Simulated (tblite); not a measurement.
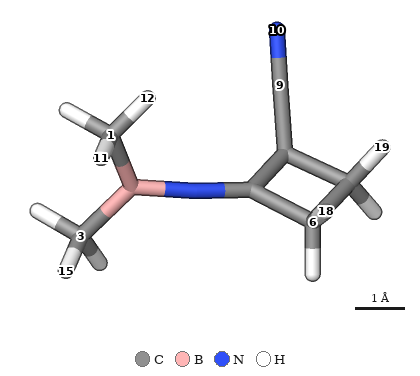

Figure 1. The structure (stick view, seen at a tilt; atoms are numbered from 1 in the order of the input).

**Run report: C7H11BN2, frequency calculation**

System: C7H11BN2.
Method: GFN2-xTB harmonic vibrations, gas phase (tblite 0.8.0).

## The input
```
{"job": {"kind": "ir", "xc": "GFN2-xTB", "basis": "xTB"}, "charge": 0, "multiplicity": 1}
C     -2.301332    -0.569705     1.460827
B     -1.748554     0.147248     0.150567
C     -2.700349     1.037857    -0.764279
N     -0.460132    -0.046489    -0.210900
C      0.740639    -0.161326    -0.452299
C      1.582246    -1.136243    -1.234224
C      2.843560    -0.387084    -0.768553
C      1.967979     0.655808    -0.030148
C      2.160003     0.743047     1.386215
N      2.310412     0.774486     2.520079
H     -2.947069    -1.402937     1.190404
H     -1.510219    -0.960199     2.095501
H     -2.901381     0.113863     2.056089
H     -2.160095     1.604863    -1.517960
H     -3.420286     0.408067    -1.283126
H     -3.272749     1.739459    -0.162699
H      1.398479    -1.102085    -2.307252
H      1.495542    -2.168518    -0.898619
H      3.477826    -0.963608    -0.098279
H      3.453052     0.031230    -1.565871
H      1.983508     1.659208    -0.462295
```

The first line tells a small driver script what to run in tblite; the rest is the geometry in Å.

Machine: 1 CPU thread, shared host.

Launched with:
```bash
OMP_NUM_THREADS=1 python <driver script> task.json out
```

## The program's output
```
mode    cm-1     km/mol
  1     -42.1      0.03
  2      36.4      1.76
  3      47.7      2.87
  4      56.4      0.65
  5      69.9      0.27
  6     106.5      1.22
  7     134.0      3.07
  8     204.4      4.46
  9     237.9      1.00
 10     330.8      1.71
 11     354.5      4.07
 12     412.6     10.27
 13     451.6      4.44
 14     482.4      2.59
 15     536.0      1.88
 16     581.5      3.60
 17     730.2      5.75
 18     772.5      4.78
 19     790.5      3.55
 20     813.8     13.21
 21     844.3      0.13
 22     903.3    105.89
 23     914.7      5.03
 24     944.6     56.58
 25     993.7     10.93
 26    1028.6     16.54
 27    1051.5     50.12
 28    1067.4     21.63
 29    1084.6     10.14
 30    1107.1    104.38
 31    1115.5     26.12
 32    1165.5      0.55
 33    1215.1     10.25
 34    1235.1      3.25
 35    1259.2     19.57
 36    1368.8     25.83
 37    1377.4     11.44
 38    1391.7      2.64
 39    1434.0      6.78
 40    1472.5      1.07
 41    1493.1      0.53
 42    1496.6      0.13
 43    1501.2      1.19
 44    1504.9      2.80
 45    1956.5    264.59
 46    2396.0    255.28
 47    2951.3      7.57
 48    2994.5      5.02
 49    3009.8     16.05
 50    3018.3      3.28
 51    3022.2     74.98
 52    3025.3     30.35
 53    3030.6     32.16
 54    3033.8     14.94
 55    3038.9     61.25
 56    3041.2     46.46
 57    3043.4     25.78
```

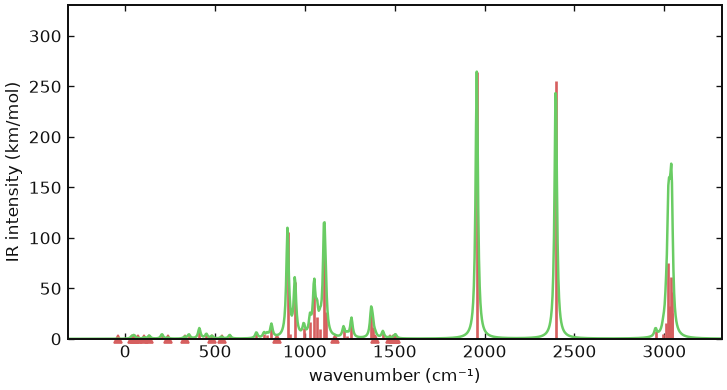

Figure 2. Harmonic infrared spectrum, unscaled: sticks (degenerate modes added up, dark ones marked on the axis) with a Lorentzian envelope of 16 cm⁻¹ full width, scaled to the tallest stick; imaginary modes are drawn at negative wavenumbers. 57 modes from 42i to 3043 cm⁻¹, 1 imaginary beyond 8i (42i cm⁻¹): not a clean minimum; so soft a mode can be a shallow saddle, an incomplete relaxation or noise of the force constants. The strongest line is at 1956 cm⁻¹ (265 km/mol).

## Summary

- outcome: converged
- total energy: −751.9586 eV
- zero-point energy: 105.3330 kcal/mol
- wall time: 1.5 s
- peak memory: 0.18 GiB

Hardware used: one thread of Arm Neoverse N1. The machine was shared with other jobs.
